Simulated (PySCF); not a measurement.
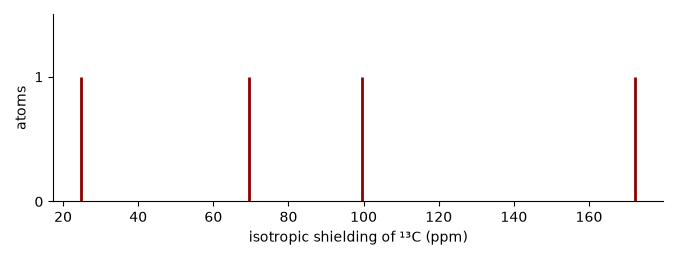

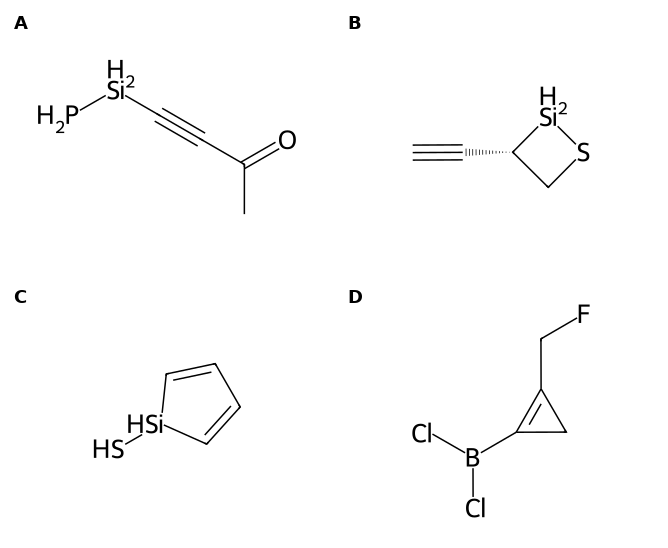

The sticks are computed shieldings of one of the molecules, for one fixed geometry (GFN2-xTB) with near-equal lines merged to their mean. Low shielding means a high chemical shift. Method: GIAO PBE0/pcSseg-1 NMR shielding, non-relativistic, gas phase (PySCF 2.14.0).

### Which molecule gives this pattern?

D, `FCC1=C(B(Cl)Cl)C1`. Its 4 C atoms give lines at 24.7, 69.5, 99.6, 172.4 ppm.

The geometry is semi-empirical. Around B, P, Si such bond lengths and angles can be off by a tenth of an ångström or more and by several degrees, and values that hang on the shape move with them.

Time and hardware: 4 timed runs behind this (PBE0/pcSseg-1 NMR shielding; inputs of 12 to 14 atoms) took 37 to 43 s of wall time each, on one thread of Arm Neoverse N1. The hosts were shared, so the times are rough.
